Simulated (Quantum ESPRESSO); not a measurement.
# ZnH₂: zone-centre modes as displacements

ZnH₂, trigonal, space group P3̄m1 (No. 164). Drawn are two of the zone-centre modes. The arrows give direction and relative size of each atom's displacement. Modes computed with PBEsol in Quantum ESPRESSO (a plane-wave cutoff of 612 eV and 9 × 9 × 6 k-points), at the computed lattice constants.

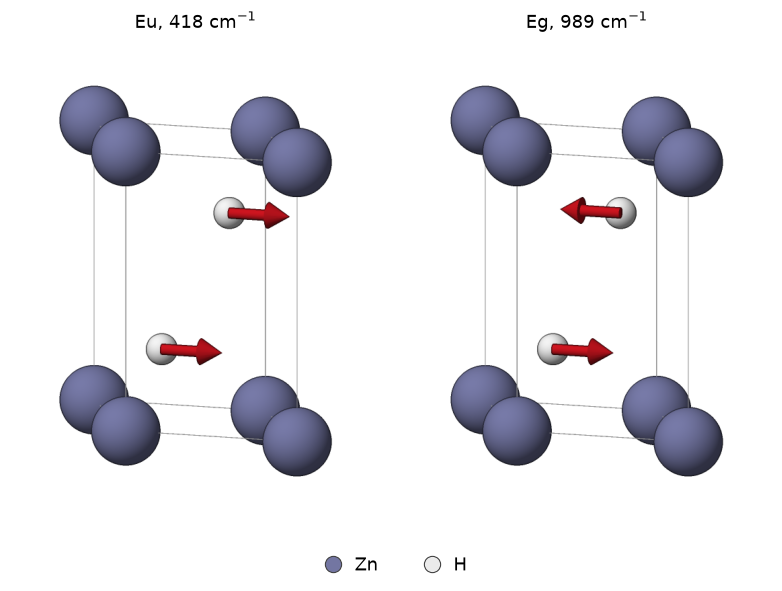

The Eu mode at 418 cm⁻¹ is twofold, so the motion can also point elsewhere; in it H has 97 % of the kinetic energy. It absorbs infrared light. The Eg mode at 989 cm⁻¹ is twofold, so the motion can also point elsewhere; in it only H atoms move. It absorbs no infrared light. The electric field that a polar vibration sets up near the zone centre splits off a longitudinal mode at a higher frequency, which isn't drawn here.

This is a hypothetical crystal: its structure was drawn up for calculations, not measured.

Measured cost of this study's runs, whether or not they are used above (PBEsol, ZnH2, 3 atoms, k-mesh 9×9×6, cutoff 45 Ry), on shared hosts:

| program | run | hardware | wall time |
| --- | --- | --- | --- |
| Quantum ESPRESSO's pw.x | SCF | 4 MPI ranks of Arm Neoverse V1 | 4.8 s |
| Quantum ESPRESSO's ph.x | phonons by linear response | 4 MPI ranks of Arm Neoverse V1 | 1.8 min |
| Quantum ESPRESSO's dynmat.x | zone-centre modes, IR and Raman | 1 thread of Arm Neoverse V1 | 0.45 s |

Each time is that of one step. Some steps read the files of earlier runs, which need not all be listed here.

[This study's Quantum ESPRESSO runs used version 7.5.]
